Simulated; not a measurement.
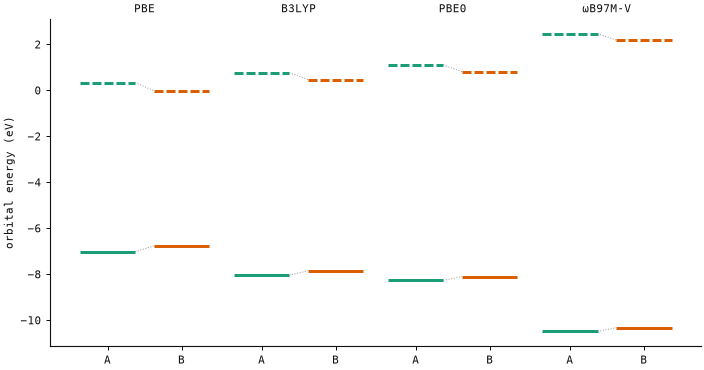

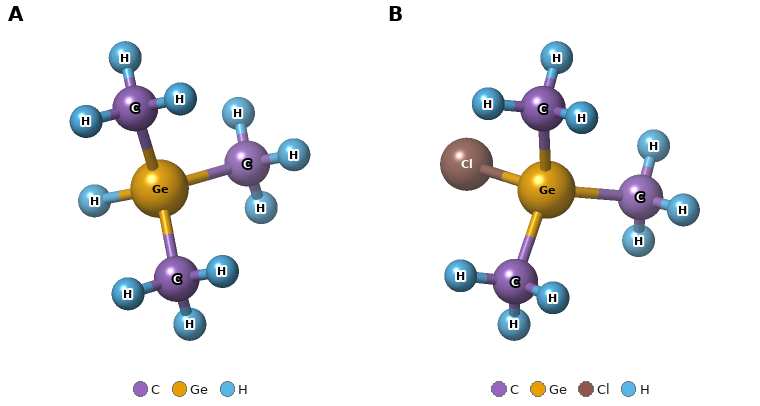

One change: A, C₃H₁₀Ge (SMILES [CH3][GeH]([CH3])[CH3]), becomes B, C₃H₉ClGe (SMILES [CH3][Ge]([CH3])([CH3])[Cl]). H on Ge is replaced by Cl. HOMO (solid) and LUMO (dashed) computed in def2-TZVPP at PBE0-D4/def2-TZVP geometries, both minima by their frequencies, gas phase. Empty levels above zero depend strongly on the basis.

**What does the change do to HOMO and LUMO?**

PBE: the HOMO rises by 0.25 eV, the LUMO falls by 0.35 eV, and the separation goes from 7.36 to 6.75 eV. B3LYP: the HOMO rises by 0.19 eV, the LUMO falls by 0.29 eV, and the separation goes from 8.81 to 8.32 eV. PBE0: the HOMO rises by 0.17 eV, the LUMO falls by 0.29 eV, and the separation goes from 9.37 to 8.91 eV. ωB97M-V: the HOMO rises by 0.16 eV, the LUMO falls by 0.28 eV, and the separation goes from 12.95 to 12.52 eV.

**Do the functionals agree on the effect?**

They agree on the direction for both levels; the HOMO shift lies between 0.16 and 0.25 eV and the LUMO shift between −0.35 and −0.28 eV, while the separations themselves differ by up to 5.8 eV between functionals.
